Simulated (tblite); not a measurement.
**Geometry relaxation, with input and output: C5H12BNSi**

The run: geometry relaxation of C5H12BNSi. Method and program: GFN2-xTB geometry optimisation, gas phase (tblite 0.8.0).

It belongs to a series of runs on one base structure; here: C replaced by Si.

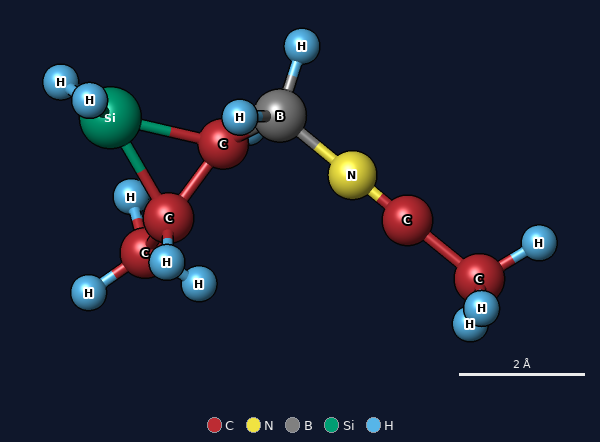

The input geometry (ball-and-stick view, seen at a tilt).

### The input
```
{"job": {"kind": "relax", "xc": "GFN2-xTB", "basis": "xTB"}, "charge": 0, "multiplicity": 1}
C      3.543300    -1.645100    -0.200200
C      2.491200    -0.634000    -0.485600
N      1.694700     0.154100    -0.703800
B      0.638000     1.187200    -0.994100
C     -0.760800     0.496500    -0.765200
Si    -2.039400     1.753600    -0.185500
C     -1.326100     0.177100     0.561600
C     -2.387300    -0.921300     0.574900
H      4.195700    -1.774200    -1.105200
H      4.231300    -1.256600     0.601400
H      3.012700    -2.562700     0.084300
H      0.658200     1.529800    -2.134900
H      0.749300     2.144000    -0.255700
H     -1.083000    -0.204700    -1.580000
H     -3.373200     1.714900    -0.763500
H     -1.489300     3.010900     0.341300
H     -0.763900     0.338200     1.503700
H     -3.047300    -0.718600    -0.325300
H     -1.933800    -1.904100     0.398700
H     -3.015400    -0.874300     1.488100
```

The first line tells a small driver script what to run in tblite; the rest is the geometry in Å.

Machine: 1 CPU thread, shared host.

Command:
```bash
OMP_NUM_THREADS=1 python <driver script> task.json out
```

### The program's output
```
step      E/eV     max force
  0    -614.93781    2.705
  1    -615.00879    5.448
  2    -615.20338    1.416
  3    -615.27856    1.034
  4    -615.34237    0.573
  5    -615.39123    0.448
  6    -615.42900    0.387
  7    -615.45517    0.383
  8    -615.47113    0.296
  9    -615.48284    0.222
 10    -615.49338    0.219
 11    -615.50299    0.203
 12    -615.51094    0.209
 13    -615.51732    0.204
 14    -615.52324    0.203
 15    -615.52969    0.208
 16    -615.53591    0.184
 17    -615.54095    0.164
 18    -615.54567    0.186
 19    -615.55104    0.196
 20    -615.55663    0.185
 21    -615.56144    0.142
 22    -615.56515    0.160
 23    -615.56840    0.184
 24    -615.57209    0.184
 25    -615.57615    0.148
 26    -615.57954    0.112
 27    -615.58189    0.117
 28    -615.58384    0.126
 29    -615.58590    0.114
 30    -615.58793    0.083
 31    -615.58976    0.102
 32    -615.59141    0.115
 33    -615.59290    0.098
 34    -615.59400    0.069
 35    -615.59467    0.047
 36    -615.59518    0.057
 37    -615.59585    0.071
 38    -615.59677    0.088
 39    -615.59783    0.084
 40    -615.59880    0.070
 41    -615.59970    0.073
 42    -615.60077    0.072
 43    -615.60216    0.090
 44    -615.60378    0.087
 45    -615.60546    0.088
 46    -615.60719    0.093
 47    -615.60916    0.096
 48    -615.61141    0.131
 49    -615.61367    0.127
 50    -615.61574    0.124
 51    -615.61770    0.108
 52    -615.61972    0.107
 53    -615.62192    0.127
 54    -615.62439    0.125
 55    -615.62728    0.160
 56    -615.63063    0.158
 57    -615.63386    0.114
 58    -615.63633    0.138
 59    -615.63790    0.234
 60    -615.64017    0.141
 61    -615.64278    0.155
 62    -615.64570    0.123
 63    -615.64786    0.102
 64    -615.65023    0.098
 65    -615.65224    0.206
 66    -615.65413    0.095
 67    -615.65514    0.081
 68    -615.65615    0.099
 69    -615.65730    0.083
 70    -615.65901    0.108
 71    -615.66014    0.076
 72    -615.66159    0.076
 73    -615.66311    0.112
 74    -615.66494    0.160
 75    -615.66658    0.145
 76    -615.66769    0.073
 77    -615.66836    0.054
 78    -615.66896    0.077
 79    -615.66963    0.087
 80    -615.67022    0.063
 81    -615.67058    0.041
 82    -615.67076    0.047
 83    -615.67087    0.032
 84    -615.67097    0.035
 85    -615.67104    0.022
 86    -615.67110    0.017
 87    -615.67114    0.027
 88    -615.67119    0.023
 89    -615.67123    0.014
 90    -615.67128    0.015
 91    -615.67131    0.017
 92    -615.67134    0.019
 93    -615.67136    0.012
 94    -615.67138    0.008
```

### Trajectory as extended XYZ (Å, eV, eV/Å), 5 of the 95 frames kept, from step=0 to step=94
```
20
Properties=species:S:1:pos:R:3:forces:R:3 step=0 energy=-614.93781
C     3.5433   -1.6451   -0.2002   -0.2470   1.3030  -0.3620
C     2.4912   -0.6340   -0.4856    2.0710  -1.6710   0.4850
N     1.6947    0.1541   -0.7038   -1.0020   1.5200  -0.5000
B     0.6380    1.1872   -0.9941    0.5110   0.2160   0.1550
C    -0.7608    0.4965   -0.7652   -0.4410  -0.4470  -1.4480
Si   -2.0394    1.7536   -0.1855   -0.0690   0.7670  -0.0790
C    -1.3261    0.1771    0.5616   -1.2610  -0.0380   1.7300
C    -2.3873   -0.9213    0.5749   -0.2530   0.3910  -0.7520
H     4.1957   -1.7742   -1.1052   -0.8230  -0.0640   0.6770
H     4.2313   -1.2566    0.6014   -0.8970  -0.4560  -0.5350
H     3.0127   -2.5627    0.0843    0.5310   0.1800  -0.0440
H     0.6582    1.5298   -2.1349    0.5990  -0.1530  -0.0590
H     0.7493    2.1440   -0.2557    0.5740  -0.5440  -0.0890
H    -1.0830   -0.2047   -1.5800    0.2800   0.4460   0.7910
H    -3.3732    1.7149   -0.7635    0.0140   0.0780   0.1130
H    -1.4893    3.0109    0.3413   -0.3380  -0.2300  -0.1990
H    -0.7639    0.3382    1.5037   -0.0330  -0.5900  -0.7970
H    -3.0473   -0.7186   -0.3253    0.4970  -0.4530   1.0800
H    -1.9338   -1.9041    0.3987   -0.2210   0.0520   0.4240
H    -3.0154   -0.8743    1.4881    0.5080  -0.3060  -0.5900
20
Properties=species:S:1:pos:R:3:forces:R:3 step=24 energy=-615.57209
C     3.5045   -1.6397   -0.2057   -0.0390  -0.0280   0.0060
C     2.4702   -0.6877   -0.4910   -0.0360  -0.0170   0.0180
N     1.6589    0.0981   -0.7162    0.0240  -0.0330   0.0000
B     0.6988    1.1792   -0.9823   -0.1300   0.0680  -0.0210
C    -0.8325    0.6427   -0.8460   -0.0400   0.0380   0.0590
Si   -2.1346    1.8582   -0.2201    0.0830  -0.0460  -0.0970
C    -1.4509    0.2592    0.5114    0.0290  -0.1110  -0.0280
C    -2.3279   -0.9730    0.5840   -0.0350  -0.0630   0.0110
H     4.1180   -1.7990   -1.0950   -0.0270   0.0340   0.0520
H     4.1318   -1.2643    0.6060   -0.0250  -0.0130  -0.0640
H     3.0695   -2.5939    0.0973   -0.0170   0.0400  -0.0100
H     0.9187    1.5162   -2.1106    0.0670   0.0030   0.0610
H     0.9787    2.0248   -0.1785   -0.0060  -0.0820  -0.0390
H    -1.1318   -0.0261   -1.6510   -0.0290  -0.0070   0.0420
H    -3.5034    1.8331   -0.7126   -0.0280  -0.0350  -0.0410
H    -1.7079    3.1481    0.2902   -0.0050   0.0140   0.0610
H    -0.7734    0.3114    1.3551    0.0980   0.0610   0.0650
H    -3.0405   -0.9845   -0.2394    0.0030   0.0100   0.0080
H    -1.7607   -1.9088    0.5395    0.1070   0.1480  -0.0230
H    -2.8907   -0.9833    1.5200    0.0050   0.0190  -0.0580
20
Properties=species:S:1:pos:R:3:forces:R:3 step=47 energy=-615.60916
C     3.3734   -1.7025   -0.2005    0.0020   0.0100  -0.0020
C     2.3485   -0.7466   -0.4872   -0.0440   0.0670  -0.0160
N     1.5956    0.0907   -0.7249    0.0010   0.0340  -0.0180
B     0.6977    1.2317   -0.9741    0.0680  -0.0030  -0.0070
C    -0.8298    0.7180   -0.8499    0.0460  -0.0470  -0.0030
Si   -2.1924    1.8642   -0.2549   -0.0190   0.0090   0.0570
C    -1.4135    0.3203    0.5153   -0.0730   0.0420   0.0220
C    -2.1589   -0.9915    0.5955   -0.0240   0.0140  -0.0490
H     3.9844   -1.8477   -1.0901    0.0500  -0.0360  -0.0280
H     3.9947   -1.3112    0.6039    0.0660  -0.0250   0.0410
H     2.9545   -2.6580    0.1057   -0.0830  -0.0470   0.0100
H     0.9629    1.5875   -2.0846    0.0200   0.0300   0.0340
H     1.0130    2.0192   -0.1280   -0.0510   0.0050  -0.0540
H    -1.1221    0.0245   -1.6372    0.0050   0.0050   0.0090
H    -3.5247    1.7798   -0.8373   -0.0110  -0.0620   0.0120
H    -1.8856    3.1602    0.3250    0.0250   0.0130   0.0070
H    -0.7372    0.4629    1.3564   -0.0440  -0.0080  -0.0590
H    -2.8509   -1.0820   -0.2383   -0.0420   0.0030  -0.0560
H    -1.4747   -1.8411    0.5452    0.0400  -0.0040   0.0690
H    -2.7397   -1.0678    1.5150    0.0670  -0.0010   0.0300
20
Properties=species:S:1:pos:R:3:forces:R:3 step=70 energy=-615.65901
C     2.9973   -1.8269   -0.2073   -0.0250   0.0210   0.0110
C     2.2811   -0.6199   -0.4974   -0.0110  -0.0690   0.0130
N     1.6748    0.3323   -0.7216   -0.0720   0.0800   0.0030
B     0.7573    1.4663   -0.9462    0.0290  -0.0390   0.0040
C    -0.7245    0.8151   -0.8309   -0.0140  -0.0040  -0.0210
Si   -2.2754    1.7639   -0.3380    0.0050   0.0140   0.0060
C    -1.3169    0.3811    0.5200    0.0560  -0.0330  -0.0080
C    -1.8005   -1.0458    0.6291   -0.0010   0.0070  -0.0270
H     3.5915   -2.1314   -1.0692   -0.0260   0.0090  -0.0050
H     3.6610   -1.6685    0.6431   -0.0080   0.0010   0.0030
H     2.2831   -2.6148    0.0372    0.0360  -0.0270  -0.0040
H     0.9979    1.8583   -2.0444    0.0190   0.0500  -0.0540
H     1.0199    2.2573   -0.0954   -0.0380   0.0260   0.0360
H    -0.9150    0.0692   -1.6052    0.0250   0.0210   0.0410
H    -3.5359    1.4462   -1.0009    0.0340  -0.0210   0.0290
H    -2.2161    3.0946    0.2452    0.0180  -0.0150  -0.0270
H    -0.7213    0.6759    1.3810    0.0070  -0.0180  -0.0320
H    -2.4437   -1.2895   -0.2151    0.0050  -0.0380   0.0190
H    -0.9554   -1.7403    0.6245   -0.0280   0.0040   0.0010
H    -2.3643   -1.2124    1.5466   -0.0110   0.0310   0.0100
20
Properties=species:S:1:pos:R:3:forces:R:3 step=94 energy=-615.67138
C     2.8851   -1.8345   -0.2072   -0.0010   0.0020   0.0020
C     2.2223   -0.5928   -0.4735   -0.0010  -0.0040  -0.0030
N     1.6807    0.3992   -0.6943    0.0040   0.0000  -0.0010
B     0.7670    1.5299   -0.9378   -0.0050  -0.0030   0.0010
C    -0.6891    0.8162   -0.8580    0.0020  -0.0060   0.0020
Si   -2.2599    1.7207   -0.3513    0.0020   0.0030   0.0000
C    -1.2525    0.3691    0.4997    0.0030  -0.0010  -0.0030
C    -1.7336   -1.0560    0.6377   -0.0010  -0.0020   0.0000
H     3.4613   -2.1405   -1.0809   -0.0010   0.0000   0.0040
H     3.5582   -1.7210    0.6429    0.0000  -0.0010   0.0000
H     2.1474   -2.6051    0.0219    0.0010   0.0030   0.0000
H     1.0330    1.9480   -2.0223    0.0000   0.0030  -0.0020
H     0.9663    2.3158   -0.0641    0.0000   0.0020   0.0000
H    -0.8398    0.0622   -1.6302   -0.0030  -0.0030   0.0020
H    -3.5165    1.3266   -0.9750   -0.0060   0.0040   0.0040
H    -2.2204    3.0712    0.1799    0.0000   0.0040  -0.0010
H    -0.6464    0.6741    1.3484   -0.0010  -0.0020  -0.0020
H    -2.3672   -1.3316   -0.2035    0.0070  -0.0010  -0.0040
H    -0.8914   -1.7521    0.6689    0.0020  -0.0010  -0.0020
H    -2.3098   -1.1887    1.5535   -0.0020   0.0030   0.0010
```

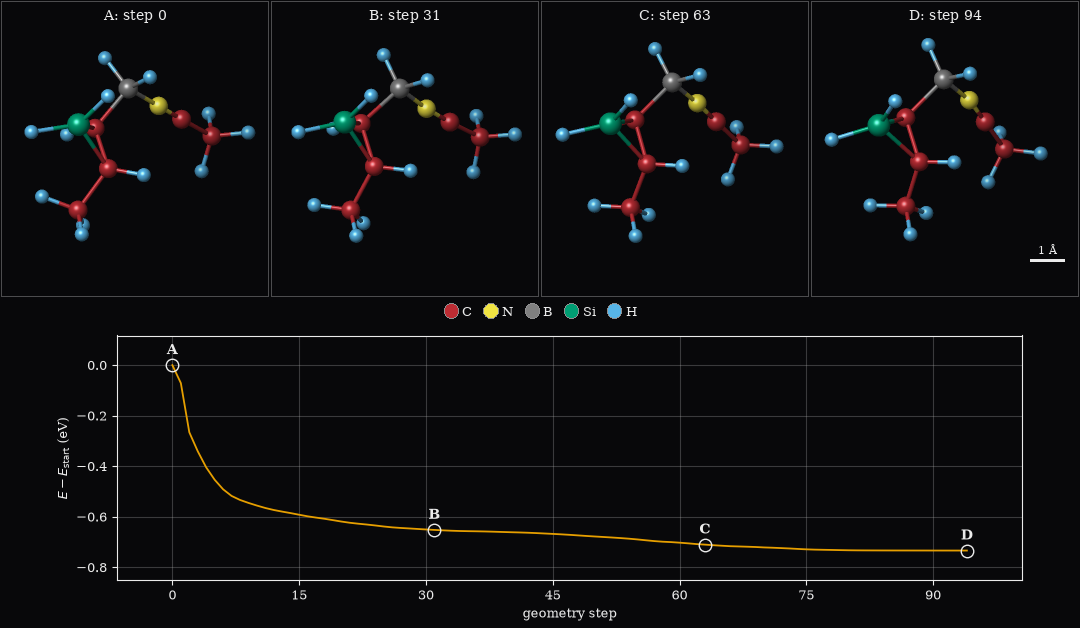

Frames of the relaxation (ball-and-stick view, seen at a tilt) above the curves, on which the letters mark them (steps are counted from 0).

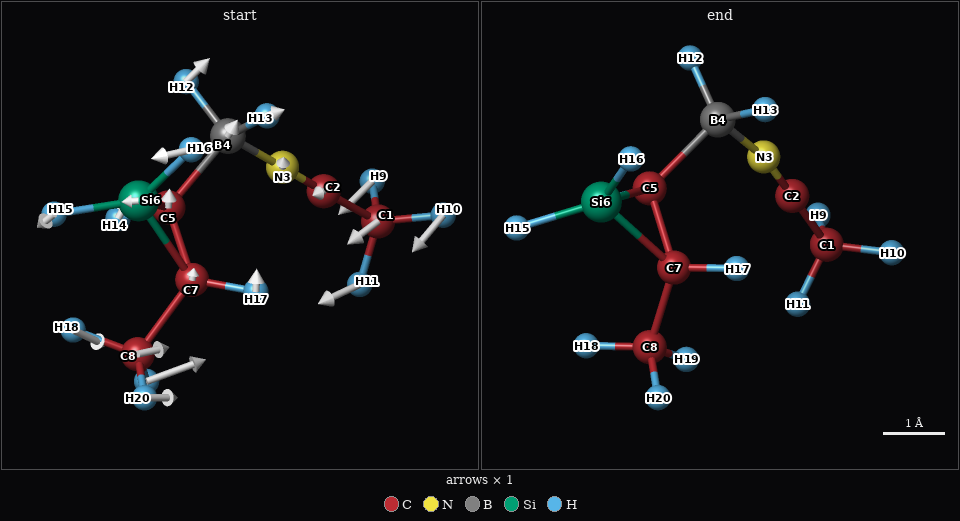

Before (left) and after (right) the relaxation, at one scale (ball-and-stick view, seen at a tilt). The white arrows give the displacements, at true length. The largest move after the best rigid fit is that of H19, 1.09 Å. Largest moves by element: H 1.09 Å, C 0.68 Å, B 0.37 Å, Si 0.29 Å, N 0.25 Å. Among the contacts that change: C5–C7 1.477 → 1.536 Å, C1–C2 1.487 → 1.432 Å, B4–C5 1.577 → 1.624 Å, C1–H10 1.126 → 1.090 Å. Among the angles that change: Si6–C7–C8 110.0° → 123.1°, B4–C5–Si6 110.8° → 123.4°, C2–N3–B4 179.7° → 169.7°. After 94 geometry steps the energy has fallen by 0.734 eV. Largest force component: 2.1 eV/Å at the start, 0.007 eV/Å at the end. (Atoms are counted from 1 in the order of the input.)

### Summary

| quantity | value |
| --- | --- |
| outcome | converged |
| total energy | −615.6714 eV |
| wall time | 1.2 s |
| peak memory | 0.18 GiB |

Hardware used: one thread of Arm Neoverse N1. The machine was shared with other jobs.
